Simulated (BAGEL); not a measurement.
# CH3NOSi (Si(NCO)H3) at B3LYP/cc-pVDZ (density fitting with qzvpp-jkfit)

What is the energy change on altering one bond length of CH3NOSi (Si(NCO)H3) at B3LYP/cc-pVDZ (density fitting with qzvpp-jkfit)? 

Program for the calculation: BAGEL 1.2.2.

9 further runs of the same task are left out: 7 that didn't finish, 2 set aside as unsound or not needed.

**1. The system as given**

CH3NOSi: 7 atoms, total charge 0, spin state singlet. As SMILES, `[H][Si]([H])([H])N=C=O`. The shape is that of a GFN2-xTB optimisation.

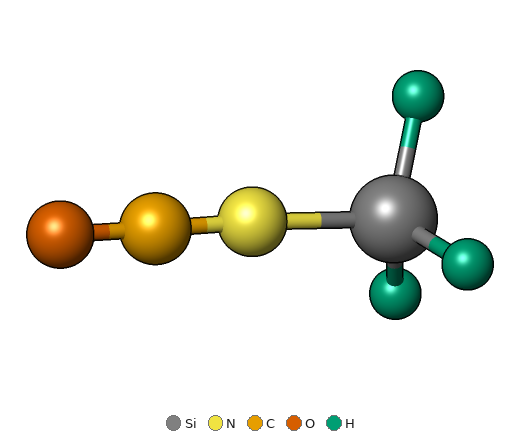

The structure, seen from a chosen angle (silicon grey, nitrogen yellow, carbon amber, oxygen orange, hydrogen teal).

**2. The energy at B3LYP/cc-pVDZ (density fitting with qzvpp-jkfit)**

Input file job.json:

```json
{ "bagel" : [

{
  "title" : "molecule",
  "basis" : "cc-pvdz.json",
  "df_basis" : "qzvpp-jkfit",
  "angstrom" : "true",
  "geometry" : [
    { "atom" : "Si", "xyz" : [      -0.002880,      -0.001990,      -1.063700 ] },
    { "atom" : "N", "xyz" : [      -0.014160,       0.033040,       0.651740 ] },
    { "atom" : "C", "xyz" : [       0.004760,       0.005860,       1.834530 ] },
    { "atom" : "O", "xyz" : [       0.014960,      -0.012170,       2.990820 ] },
    { "atom" : "H", "xyz" : [       1.400400,      -0.007110,      -1.468610 ] },
    { "atom" : "H", "xyz" : [      -0.703260,       1.206090,      -1.488570 ] },
    { "atom" : "H", "xyz" : [      -0.699830,      -1.223710,      -1.456200 ] }
  ]
},

{
  "title" : "ks",
  "xc_func" : "b3lyp"
},

{
  "title" : "print",
  "file" : "orbitals.molden",
  "orbitals" : "true"
}

]}
```

The basis set cc-pVDZ is read from a file made from the Basis Set Exchange's data (not shown).

Command:

```
BAGEL_NUM_THREADS=1 BAGEL job.json > job.out
```

The program printed:

```text
* using 1 threads per process

  ===============================================================
  ===============================================================

  *** Geometry ***

  { "atom" : "Si", "xyz" : [     -0.005442,     -0.003761,     -2.010102 ] },
  { "atom" : "N", "xyz" : [     -0.026759,      0.062437,      1.231610 ] },
  { "atom" : "C", "xyz" : [      0.008995,      0.011074,      3.466759 ] },
  { "atom" : "O", "xyz" : [      0.028270,     -0.022998,      5.651831 ] },
  { "atom" : "H", "xyz" : [      2.646372,     -0.013436,     -2.775271 ] },
  { "atom" : "H", "xyz" : [     -1.328969,      2.279180,     -2.812990 ] },
  { "atom" : "H", "xyz" : [     -1.322487,     -2.312477,     -2.751819 ] },

  Number of auxiliary basis functions:      411

  Since a DF basis is specified, we compute 2- and 3-index integrals:
    o Being stored without compression. Storage requirement is 0.018 GB

  Number of basis functions:       75
  Number of electrons      :       38

    * METHOD: MOLECULE                             0.14

  *** Kohn-Sham DFT ***

    * Removing 11226 points whose weight is below 1.00e-10
    * Grid points: 93116

  === Nuclear Repulsion ===
   139.2020795479

       - DIIS with orbital gradients will be used.

  === KS iteration (b3lyp / cc-pvdz.json) ===
      0       -430.24949020          0.11779858           0.27
      1       -394.70055690          0.11679889           0.25
      2       -296.35800589          0.18258887           0.25
      3       -441.05014519          0.09262079           0.25
      4       -447.80822147          0.08708386           0.25
      5       -445.51989631          0.09287066           0.25
      6       -452.81180874          0.08650729           0.25
      7       -397.96131170          0.14247320           0.25
      8       -459.31768617          0.01541407           0.25
      9       -459.26741735          0.01994181           0.25
     10       -459.41920994          0.00449193           0.24
     11       -459.42819461          0.00186553           0.25
     12       -459.42916622          0.00093902           0.25
     13       -459.42962803          0.00006067           0.25
     14       -459.42962968          0.00000828           0.25
     15       -459.42962971          0.00000199           0.25
     16       -459.42962972          0.00000018           0.25
     17       -459.42962972          0.00000012           0.25
     18       -459.42962972          0.00000001           0.25
     19       -459.42962972          0.00000000           0.25
    * SCF iteration converged.

    * Permanent dipole moment:
           (   -0.004160,     0.012145,     0.922673) a.u.

    * METHOD: KS                                   5.44

    * METHOD: PRINT                                0.01

  ===============================================================
```

Wall time 6 s (1 thread of Arm Neoverse V2, shared host); peak memory 0.34 GiB.

**3. The distorted shape**

Input file job.json:

```json
{ "bagel" : [

{
  "title" : "molecule",
  "basis" : "cc-pvdz.json",
  "df_basis" : "qzvpp-jkfit",
  "angstrom" : true,
  "geometry" : [
    { "atom" : "Si", "xyz" : [      -0.015120,       0.019645,      -2.451202 ] },
    { "atom" : "N", "xyz" : [      -0.026400,       0.054675,      -0.735762 ] },
    { "atom" : "C", "xyz" : [      -0.007480,       0.027495,       0.447028 ] },
    { "atom" : "O", "xyz" : [       0.014960,      -0.012170,       2.990820 ] },
    { "atom" : "H", "xyz" : [       1.388160,       0.014525,      -2.856112 ] },
    { "atom" : "H", "xyz" : [      -0.715500,       1.227725,      -2.876072 ] },
    { "atom" : "H", "xyz" : [      -0.712070,      -1.202075,      -2.843702 ] }
  ]
},

{
  "title" : "ks",
  "xc_func" : "b3lyp"
},

{
  "title" : "print",
  "file" : "orbitals.molden",
  "orbitals" : true
}

]}
```

The basis set cc-pVDZ is read from a file made from the Basis Set Exchange's data (not shown).

Command:

```
BAGEL_NUM_THREADS=1 BAGEL job.json > job.out
```

The program printed:

```text
* using 1 threads per process

  ===============================================================
  ===============================================================

  *** Geometry ***

  { "atom" : "Si", "xyz" : [     -0.028573,      0.037124,     -4.632100 ] },
  { "atom" : "N", "xyz" : [     -0.049889,      0.103321,     -1.390389 ] },
  { "atom" : "C", "xyz" : [     -0.014135,      0.051958,      0.844760 ] },
  { "atom" : "O", "xyz" : [      0.028270,     -0.022998,      5.651831 ] },
  { "atom" : "H", "xyz" : [      2.623242,      0.027448,     -5.397269 ] },
  { "atom" : "H", "xyz" : [     -1.352099,      2.320064,     -5.434988 ] },
  { "atom" : "H", "xyz" : [     -1.345617,     -2.271593,     -5.373818 ] },

  Number of auxiliary basis functions:      411

  Since a DF basis is specified, we compute 2- and 3-index integrals:
    o Being stored without compression. Storage requirement is 0.018 GB

  Number of basis functions:       75
  Number of electrons      :       38

    * METHOD: MOLECULE                             0.14

  *** Kohn-Sham DFT ***

    * Removing 10131 points whose weight is below 1.00e-10
    * Grid points: 94211

  === Nuclear Repulsion ===
   118.1754152553

       - DIIS with orbital gradients will be used.

  === KS iteration (b3lyp / cc-pvdz.json) ===
      0       -416.85374407          0.12285548           0.27
      1       -254.82661749          0.14077629           0.25
      2       -351.40227391          0.11281064           0.25
      3       -434.06865959          0.11926677           0.25
      4       -409.55791670          0.15929952           0.26
      5       -415.74486903          0.10293147           0.25
      6       -448.83932280          0.12485222           0.25
      7       -411.67233938          0.12703262           0.25
      8       -425.36698478          0.12808039           0.25
      9       -436.08338862          0.09163082           0.26
     10       -451.85545574          0.08843251           0.26
     11       -446.79017385          0.13813572           0.25
     12       -451.88191158          0.08789649           0.25
     13       -430.16712918          0.15220869           0.25
     14       -453.89472219          0.08282629           0.26
     15       -432.99569735          0.10037486           0.26
     16       -455.90526391          0.05282610           0.26
     17       -457.43812964          0.04217341           0.26
     18       -459.02279165          0.01535577           0.25
     19       -457.69134588          0.03812067           0.25
     20       -457.54791956          0.03646710           0.26
     21       -459.11214186          0.00607078           0.26
     22       -459.13893021          0.00094331           0.26
     23       -459.13956144          0.00022096           0.25
     24       -459.13958536          0.00005107           0.25
     25       -459.13958533          0.00005671           0.25
     26       -459.13958673          0.00000349           0.26
     27       -459.13958677          0.00000196           0.25
     28       -459.13958680          0.00000155           0.25
     29       -459.13958685          0.00000101           0.25
     30       -459.13958686          0.00000035           0.26
     31       -459.13958686          0.00000023           0.25
     32       -459.13958686          0.00000014           0.26
     33       -459.13958686          0.00000003           0.25
     34       -459.13958686          0.00000002           0.26
     35       -459.13958686          0.00000001           0.26
     36       -459.13958686          0.00000001           0.25
    * SCF iteration converged.

    * Permanent dipole moment:
           (    0.007831,    -0.002462,     2.203194) a.u.

    * METHOD: KS                                   9.81

    * METHOD: PRINT                                0.01

  ===============================================================
```

Run time: 10 s. Hardware: 1 thread of Arm Neoverse V2, shared host; peak memory 0.34 GiB.

**4. Results**

Level: B3LYP/cc-pVDZ (density fitting with qzvpp-jkfit).

```
                                                         quantity          value
                                        first shape: total energy  -459.42963 Eh
                                       first shape: dipole moment         2.35 D
                                         first shape: HOMO energy       -8.03 eV
                                         first shape: LUMO energy        0.27 eV
                                       first shape: HOMO–LUMO gap        8.30 eV
                                    distorted shape: total energy  -459.13959 Eh
                                   distorted shape: dipole moment         5.60 D
                                     distorted shape: HOMO energy       -7.23 eV
                                     distorted shape: LUMO energy       -4.75 eV
                                   distorted shape: HOMO–LUMO gap        2.48 eV
energy change with the C3–O4 bond stretched from 1.156 to 2.544 Å       7.892 eV
```

One bond (distorted shape) is far stretched, which a spin-restricted single reference describes badly; a broken-symmetry solution may lie lower. With the C3–O4 bond stretched from 1.156 to 2.544 Å the energy rises by 7.89 eV (182 kcal/mol). The first shape isn't relaxed at this level, so the change isn't measured from a minimum. A restricted reference can't describe the breaking bond well at this length.
